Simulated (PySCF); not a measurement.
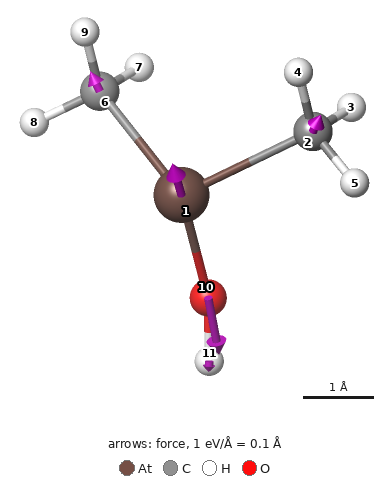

Starting geometry of C2H7AtO with the computed forces as purple arrows. Style: ball-and-stick. Shown at a tilt.

All numbers below come from RKS r2SCAN, At def2-SVP with ECP60, C def2-SVP, H def2-SVP, O def2-SVP; non-relativistic Hamiltonian with scalar-relativistic core potentials; density fitting (PySCF). Settings: symmetry kept (Cs).

What follows when this structure is relaxed?

Answer. It isn't relaxed: the largest force vector, on O10, is 9.95 eV/Å. The final displacements have little in common with the starting forces (cosine between the two patterns 0.16). After 31 geometry steps the energy has fallen by 95.1 kcal/mol. The largest force component goes from 8.3 to 0.02 eV/Å. H11 moves most after the best rigid fit: 1.09 Å. By element the largest moves are H 1.09 Å, O 1.03 Å, At 0.88 Å, C 0.29 Å. Among the contacts that change: At1–O10 1.918 → 2.288 Å, At1–C2 2.185 → 2.385 Å, C2–H3 1.090 → 1.097 Å, O10–H11 0.966 → 0.970 Å. Bond angles that change, for instance: At1–O10–H11 158.7° → 109.1°, C2–At1–O10 108.9° → 137.9°, C2–At1–C6 108.9° → 84.2°.

Timing: the PySCF run behind this (11 atoms in its input) took 2.9 min of wall time on 2 threads of Arm Neoverse V2. The host was shared with other jobs, which can slow a run.
